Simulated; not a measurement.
# What BiSb (model cell, started as rocksalt type) distorts into, part 3 of 3

Which phase does BiSb (model cell, started as rocksalt type) fall into along its unstable mode, and how much energy does it gain?

DFT PBE, scalar-relativistic, plane waves, PAW.

So far. Step 5 (Energy along the mode, all amplitudes (two of the runs …): The lowest of the steps tried is at 0.22 Å, 27.0 meV/atom below the parent; the bottom of the well need not coincide with a step. Step 7 (The new phase in its own primitive cell): The largest force component left is 0.52 meV/Å and the pressure is -0.003 GPa, within the tolerances set. The cell now holds 34.42 Å³/atom. The relaxed cell has a = 4.488, c = 11.840 Å (conventional setting).

The structure was built from a prototype and need not be the compound's stable phase.

In doubt: the program warns that the response may not be converged on this k-mesh, which bears on the force constants and all frequencies.

### 8. Modes of the new phase, k-mesh 9×9×9, occupations fixed

A relaxed structure may still be a saddle point, so its zone-centre modes are computed. The response to a homogeneous field gives the Born charges and the dielectric tensor.

Contents of input.yaml:

```yaml
crystal:
  lattice:
    - [2.2438962605, 1.2955141101, 3.9465537224]
    - [-2.2438962605, 1.2955141101, 3.9465537224]
    - [0.0, -2.5910282201, 3.9465537224]
  atoms:
    - { symbol: Bi, position: [0.0127205359, 0.0127205359, 0.0127205359] }
    - { symbol: Sb, position: [0.4789909977, 0.4789909977, 0.4789909977] }
kpoints:
  mp_grid: { grid: [9, 9, 9] }
hamiltonian:
  xc: pbe
scf:
  occupations: { method: fixed }
output:
  eigenvalues: true
phonons:
  method: dfpt
  dielectric: true
  rigid_motions: translations
```

Run with:

```sh
> dft run input.yaml --threads 4 --pin off --max-ram 7168MiB --backend cpu --events-out ev --progress --plain --runs-dir out
```

Numbers of over 12 decimals in the logs are rounded to 6 here.

Log:

```text
[...]
Crystal: 2 atoms, lattice volume = 68.836 Å³
Basis set: ecut = 420 eV, 1321 PW (Γ), exchange–correlation on 64×64×64 points (8 copies of the dense FFT grid, shifted against one another)
Bands: 19, of which v1, the nominal top of the filled ones, is band 15 counted from 1 (14 counted from 0)
Symmetry: 6 space group operations
k-points: 205 of 729 (irreducible under 2 space group operations, time reversal used)
[...]
SCF iter   1: F=—  HF=-18881.062344 eV  |F-HF|=—  |Δ(HF+E_count)|=         —  Δρ=1.46e-3  dr2=1.70e-3  ethr=1.77e-3  ⟨swp⟩=5.0  Hψ=16471  notcnv=0  defer=400
[...]
SCF iter   9: F=-18881.060459 eV  HF=-18881.060459 eV  |F-HF|=0.00e0  |Δ(HF+E_count)|=  5.24e-10  Δρ=2.54e-7  dr2=3.58e-11  ethr=1.00e-12  ⟨swp⟩=8.0  Hψ=28350  notcnv=0
SCF 1 converged in 9 iterations: F = -18881.060459 eV  dr2 = 3.58e-11
[...]
NSCF: frozen V_eff on 205 k-points
[...]
DFPT response loops at Γ: preconditioner auto → Resta (q_TF=auto, 2.376 Å⁻¹)  ε∞=14.1 (no band partly filled); β = 1.00, the filter's whole step (`scf.mixing.beta` (0.50) is not read by the response loops at its default; to damp them type it under 1.00, their step now; it binds the ground state too); Broyden in place of MSR1
── the response to a field inside a basis, on 16×16×16 k-points: an SCF that follows is theirs, and a resumed run solves both again ──
Bands: 16, of which v1, the nominal top of the filled ones, is band 15 counted from 1 (14 counted from 0)
k-points: 408 of 4096 (time reversal used)
[...]
Eigensolver: Dense (408 Hₖ)
SCF iter   1: F=—  HF=-18881.049180 eV  |F-HF|=—  |Δ(HF+E_count)|=         —  Δρ=2.68e-4  dr2=8.89e-5  ethr=1.00e-1
[...]
SCF iter   5: F=-18881.049160 eV  HF=-18881.049160 eV  |F-HF|=4.80e-9  |Δ(HF+E_count)|=   2.28e-8  Δρ=4.68e-6  dr2=6.45e-9  ethr=8.61e-10
SCF 1 converged in 5 iterations: F = -18881.049160 eV  dr2 = 6.45e-9
[...]
WARN: field response: inside a basis, on 16×16×16 points, no mesh in reach settles it: take ε∞, Z* and everything formed from them with what they may err, as stated (eps_inf_uncertainty, zstar_uncertainty_e), and compare with field_mesh: kpoints on a denser kpoints.mp_grid
WARN: field response: ε∞ stands inside a basis, on 16×16×16 points; the force constants stand on the 9×9×9 k-mesh, whose period is 3.44 times the interband length at k = (0.3333, 0.3333, 0.4444), direct gap 0.743 eV, under 14: take them and everything formed from them as unconverged, and compare with a denser kpoints.mp_grid
SCF converged after 9 iterations
Free energy (F): -18881.060459 eV
[...]
Internal energy: -18881.060459 eV  (E = F + TS)
E sigma→0 (E₀):  -18881.060459 eV
Fermi energy:    8.886990 eV
[...]
--- Band table (eV; the first three rows and the last of 205) ---
  k-point 0: bands = [... 11 lower, 2.8589, 7.4560, 7.7568, 7.7568, 11.3531, 11.8805, 11.8805, 14.6284]
  k-point 1: bands = [... 11 lower, 2.5396, 7.5065, 7.7336, 7.7815, 11.2016, 11.4934, 11.6109, 14.1444]
  k-point 2: bands = [... 11 lower, 1.7450, 7.5174, 7.6885, 7.9685, 10.4777, 10.8950, 11.0011, 14.1511]
  k-point 204: bands = [... 11 lower, 0.2575, 6.7556, 7.8792, 8.5400, 9.8900, 10.1579, 11.5054, 15.5840]
--- Phonons (Γ-DFPT): 4 representative perturbations + reference, on 205 of 729 k-points (Σ response iterations 12) ---
  k mesh reduced under 2 symmetry operations, with k and −k counted as one. Each operation leaves every solved perturbation unchanged. A smaller set is not considered because the run solves the response to a homogeneous field
  ASR residual: 2.837e-4 → 0.000e0 eV/Å²; symmetrization residual: 4.123e-5 eV/Å²
  ASR residual per site (eV/Å²): 2.84e-4 3.39e-5
  Γ frequencies (cm⁻¹): 0.00 0.00 0.00 91.68 91.68 124.68
  ε∞ (high-frequency dielectric tensor):
      114.699874     0.000000    -0.000000
        0.000000   114.699874    -0.000000
       -0.000000    -0.000000    68.506534
  ε⁰ (static dielectric tensor: ions relaxed, cell fixed):
      142.864916     0.000000    -0.000000
        0.000000   142.864916    -0.000000
       -0.000000    -0.000000    68.751063
  ε⁰ − ε∞ (ionic part):
       28.165043     0.000000    -0.000000
        0.000000    28.165043    -0.000000
       -0.000000    -0.000000     0.244529
  softest optical mode at Γ: 91.68 cm⁻¹; the repairs (sum rule, projections) moved no ω² at Γ by more than (0.96 cm⁻¹)²
  Born effective charges Z* (e; rows j = field, columns β = displacement):
    site 0:
         5.04768    0.00000   -0.00000
         0.00000    5.04768   -0.00000
        -0.00000   -0.00000    0.63963
    site 1:
        -5.04768   -0.00000    0.00000
        -0.00000   -5.04768    0.00000
         0.00000    0.00000   -0.63963
  Z* charge neutrality: 9.865e-2 e pre-enforcement
  solved inside a basis spanned on kpoints, on 16×16×16 k-points, which do not settle them: ε∞ is read to err by 3.2e3, Z* by 1.4e2 e (field_mesh: kpoints solves on kpoints); Z* is corrected for what the basis lacks
  optical modes at Γ without the LO–TO term, one row a degenerate level:
      ω (cm⁻¹)  modes    IR ((D/Å)²/amu)
         91.68      2            15.2811
        124.68      1             0.1227
  optical modes at Γ + LO–TO along q̂ = [1.0000, 0.0000, 0.0000]:
      ω (cm⁻¹)  modes    IR ((D/Å)²/amu)
         91.68      1             7.6405
        102.32      1             7.6405
        124.68      1             0.1227
  optical modes at Γ + LO–TO along q̂ = [0.0000, 1.0000, 0.0000]:
      ω (cm⁻¹)  modes    IR ((D/Å)²/amu)
         91.68      1             7.6405
        102.32      1             7.6405
        124.68      1             0.1227
  optical modes at Γ + LO–TO along q̂ = [0.0000, 0.0000, 1.0000]:
      ω (cm⁻¹)  modes    IR ((D/Å)²/amu)
         91.68      2            15.2811
        124.91      1             0.1227
```

Wall time 1.7 min (4 threads of Arm Neoverse V2, shared host); peak memory 1.7 GiB.

Numbers from this step:

```
sum-rule residual before enforcement                    : 2.84e-4 eV/Å²
miss of the charge sum rule                             : 0.09865 e
estimated error of the dielectric tensor                : 3191
estimated error of the Born charges                     : 141.7 e
point group                                             : 3m
highest optical mode at the zone centre (no LO-TO term) : 124.7 cm⁻¹
lowest optical zone-centre mode                         : 91.68 cm⁻¹
mean high-frequency dielectric constant                 : 99.30
largest Born charge (third of the trace)                : 3.578 e
mean static dielectric constant                         : 118.2
top of the zone-centre spectrum with the field          : 124.9 cm⁻¹
```

Patterns of degenerate modes are one choice out of their space. The modes at Γ (shares of kinetic energy by element, %):

```csv
mode,frequency (cm⁻¹),symmetry,Bi %,Sb %
1,0.0,acoustic,63,37
2,0.0,acoustic,63,37
3,0.0,acoustic,63,37
4,91.7,E,37,63
5,91.7,E,37,63
6,124.7,A1,37,63
```

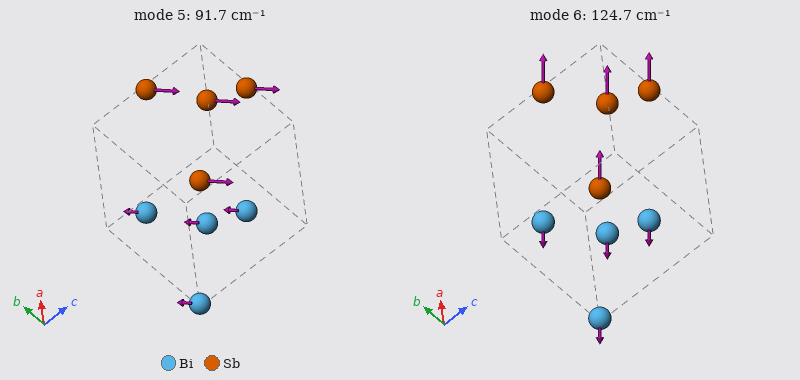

Displacement patterns of modes 5 and 6 at Γ; arrows are exaggerated.

High-frequency dielectric tensor, which the program warns is not settled by the k meshes in reach. Tensor:

```csv
,x,y,z
x,114.7,0,0
y,0,114.7,0
z,0,0,68.51
```

Static dielectric tensor, which the program warns is not settled by the k meshes in reach. Tensor:

```csv
,x,y,z
x,142.9,0,0
y,0,142.9,0
z,0,0,68.75
```

Optical modes at the zone centre, without and with the macroscopic field of the longitudinal modes; each column is sorted by frequency, so a row need not hold one and the same mode. Modes with and without the field, by row:

```csv
rank among optical modes,no field (cm⁻¹),"q along (1, 0, 0) (cm⁻¹)","q along (0, 0, 1) (cm⁻¹)"
1,91.7,91.7,91.7
2,91.7,102.3,91.7
3,124.7,124.7,124.9
```

Born charge (rows field, columns displacement) (e), principal values of the symmetric part by kind of site:

```csv
atom,atoms with these values,low,middle,high,mean
Bi1,1,0.64,5.05,5.05,3.58
Sb2,1,-5.05,-5.05,-0.64,-3.58
```

In full for Sb2:

```
-5.05  0.00  0.00
 0.00 -5.05  0.00
 0.00  0.00 -0.64
```

Transverse modes. Lines of the infrared spectrum (strongest = 100):

```csv
position (cm⁻¹),label,relative intensity
92,E,100
125,A1,0.8
```

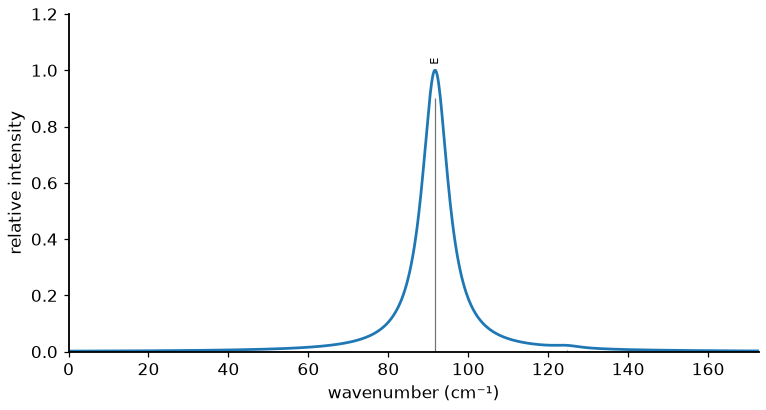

The infrared spectrum, broadened with Lorentzians of width 8 cm⁻¹; bars mark the lines.

Before it was imposed, the acoustic sum rule was missed by 2.8e-4 eV/Å² and the charge sum rule by 0.099 e. The charge miss is large and points to the mesh or the basis. The lowest optical mode is real, 91.7 cm⁻¹.

The log warns of the k mesh: “the force constants stand on the 9×9×9 k-mesh, whose period is 3.44 times the interband length at k = (0.3333, 0.3333, 0.4444), direct gap 0.743 eV, under 14: take them and everything formed from them as unconverged”.

### 9. Results

```
unstable mode of the parent                                                      : q = (0, 0, 0), 109i cm⁻¹
depth at the lowest point sampled                                                : 27.0 meV/atom
largest atomic shift at that point                                               : 0.22 Å
space group reached (within 0.01 Å)                                              : R3m
energy gained over the parent (first relaxation, on the mesh of the frozen mode) : 45.3 meV/atom
volume per atom, phase reached                                                   : 34.4 Å³
gap on the k-mesh, phase reached                                                 : 0.300 eV
lowest optical zone-centre mode, phase reached                                   : 91.7 cm⁻¹
highest optical mode at the zone centre (no LO-TO term), phase reached           : 125 cm⁻¹
```

What this shows: Along this mode the structure falls into R3m, 45.3 meV/atom below the parent. At the parent's cell the well is 26.98 meV/atom deep on the steps tried, with its lowest point at a shift of 0.22 Å. Relaxing atoms and cell changes the gain by +18.34 meV/atom against the lowest step (energies at zero smearing). The new phase has no imaginary mode at the zone centre of its cell; other wavevectors were not checked. Of the 3 patterns followed to their end from this parent, this one reaches the lowest energy. Each path keeps the symmetry of its pattern, so a lower phase may lie along a pattern not tried. With the field response the log warns that the k mesh is coarse for the force constants too, so the frequencies may not be converged. With no gap, or one that is small against the smearing, the frequencies hang on the k mesh and the smearing, most of all near Kohn anomalies. In at least one run the field response is not settled by the k meshes in reach, so its dielectric tensor, Born charges and longitudinal modes are rough. Spin-orbit coupling is left out, which can matter for the heavy elements here. A phonon run warned that its eigensolver left some bands unconverged in a pass. The starting cell was built on a prototype and not taken from a measurement, so the phase need not exist.

[Logs are printed without paths, hosts, clocks, repeated set-up lines and the standing remarks that a program may print on its own settings, such as how far it seeks lower states.]

[Hosts, paths, dates, database ids (printed as entryN), source tags and the programs' standing remarks are cut or masked in the printed files.]
